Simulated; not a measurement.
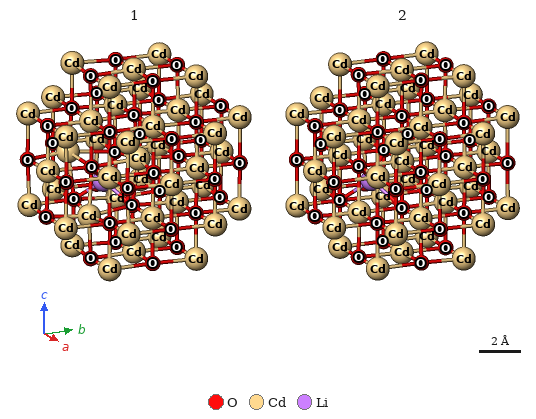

Two geometries of a defect cell of composition O$_{32}$Cd$_{32}$Li (cell charge +1), drawn at one scale. One is the start of a relaxation, the other its converged end. The picture is a ball-and-stick view of the atoms within 5.8 Å of the atom that moves most (axes of the cell of the calculation (origin shifted)), seen slightly off an axis.

Method: DFT, PBEsol, PAW, plane waves. (plane-wave cutoff 420 eV; k-point mesh 1 × 1 × 1; mesh shifted by (0.25, 0.25, 0.25); no spin polarisation; atoms relaxed in a fixed cell; force threshold 0.03 eV/Å; at most 80 steps)

> Which of the two is the end point?

Structure 1 is the relaxed one. A Cd atom moves most: 0.29 Å along [1 1 1]. Largest moves by element: Cd 0.29 Å, O 0.14 Å, Li 0.04 Å. The lattice vectors keep their values. Near-neighbour distances that change, for instance: Cd–Li 1.977 → 2.305 Å, Cd–Li 2.036 → 2.311 Å, Cd–Li 2.091 → 2.311 Å, Li–O 2.080 → 1.914 Å. Bond angles that change, for instance: O–Cd–O 179.5° → 167.0°, O–Cd–O 179.3° → 166.8°, O–Cd–O 90.7° → 78.9°. Over 3 geometry steps the energy falls by 2.388 eV per cell of the calculation. The largest force component goes from 2.6 to 0.022 eV/Å.

Limits of the set-up: the cell is charged, on a uniform background, and energies carry no finite-size correction.

Timing: the PBEsol relaxation behind this (65 atoms in its input) needed 5.5 s (wall time) on one NVIDIA GB300 GPU, with 8 threads of Arm Neoverse V2. Command: `dft run in.yaml --threads 8 --pin off --max-ram 118750MiB --runs-dir r --events-out ev --progress --plain --backend cuda --devices 0,`. The host was shared with other jobs. The program was a development build.
